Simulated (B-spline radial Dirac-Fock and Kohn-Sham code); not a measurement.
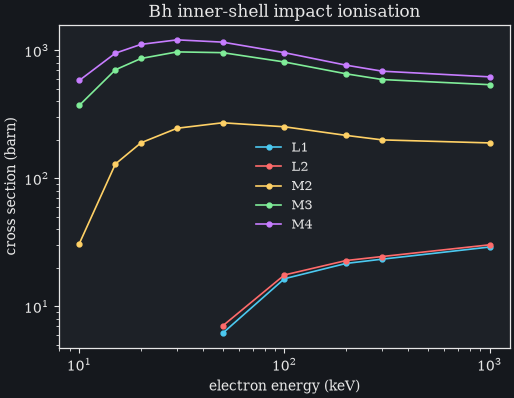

Inner-shell ionisation cross sections by electron impact. It refers to atomic Bh. Method: the relativistic binary-encounter-Bethe model (direct ionisation alone) (computed with a B-spline radial code). The model is low by up to a factor of two for deep shells of heavy atoms.

> Which of the subshells shown has the largest cross section?

M4 (3d3/2): 1210 b near 30 keV.

> What are the binding energy and the largest computed cross section of L1?

34.05 keV; 29.0 b at 1.0 MeV.
